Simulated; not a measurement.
# PbF4: what the fields show

```
Pb F
1.0
     4.37835    0.00000    0.00000
     0.00000    4.37835    0.00000
     0.00000    0.00000    8.89487
Pb F
2 8
Direct
  0.00000 0.00000 0.00000
  0.50000 0.50000 0.50000
  0.00000 0.50000 0.00000
  0.50000 0.00000 0.50000
  0.50000 0.00000 0.00000
  0.00000 0.50000 0.50000
  0.00000 0.00000 0.22348
  0.50000 0.50000 0.72348
  0.00000 0.00000 0.77652
  0.50000 0.50000 0.27652
```

Space group I4/mmm; a generated structure, not necessarily the stable one.

Theory: DFT PBE, scalar-relativistic, plane waves, PAW.

Core electrons are frozen (PAW), and the valence fields are smoothed inside the atomic spheres.

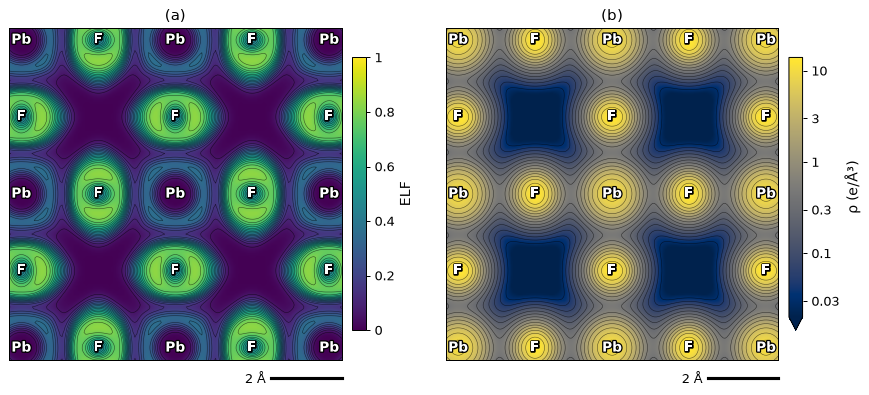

Figure 1. (a) ELF; (b) valence charge density (pseudo) on the (001) plane of the conventional cell.

What does the map show?

Answer.
- The section cuts through Pb and F sites.
- Pb–F (2.19 Å): the density is about 0.53 e/Å³ at the midpoint; the ELF is about 0.15 at the midpoint: no shared electron pair shows on this line.
- Between the atoms the lowest density in this plane is 0.004 e/Å³.
- The ELF also peaks beside F, away from the bonds: lone-pair regions.

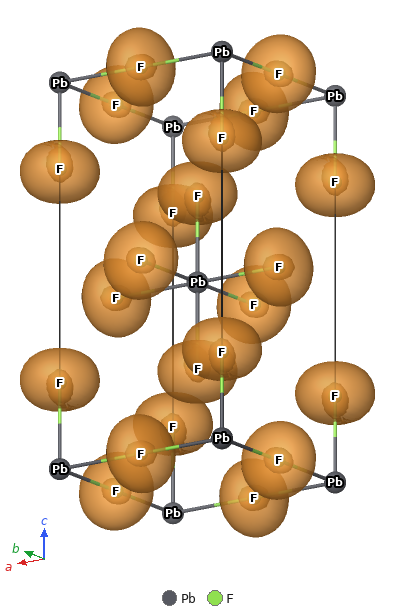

Figure 2. Isosurface of the electron localisation function at 0.7 (orange), seen at an oblique angle. Core shells and regions of very low density are left out. Sticks mark near contacts.

Where are the electrons localised?

Answer. The ELF exceeds this value in eight regions wrapped around F (the valence shell of each), counted in one cell of 10 atoms. Regions shared between cells count once.


Pb–F (1.99 Å): the ELF peaks at about 0.70 in the valence shell of F, 0.5 Å from its nucleus, and drops to about 0.25 between the two atoms (no localised pair shows between them).

Does the calculation make it a metal, or give it a gap?

Answer. It is gapped, with a Kohn–Sham gap of 2.0 eV on the k-point mesh (the band edges may lie off the mesh, which would make the gap smaller).

Run time: the PBE cell relaxation behind this (5 atoms in its input) took 3 min on 2 threads of Arm Neoverse N1, with a peak memory of 0.49 GiB. Launch command: `dft run input.yaml --threads 2 --pin off --max-ram 5632MiB --backend cpu --events-out ev --progress --plain --runs-dir out`. The host was shared, so the time is rough. The program was a development build.
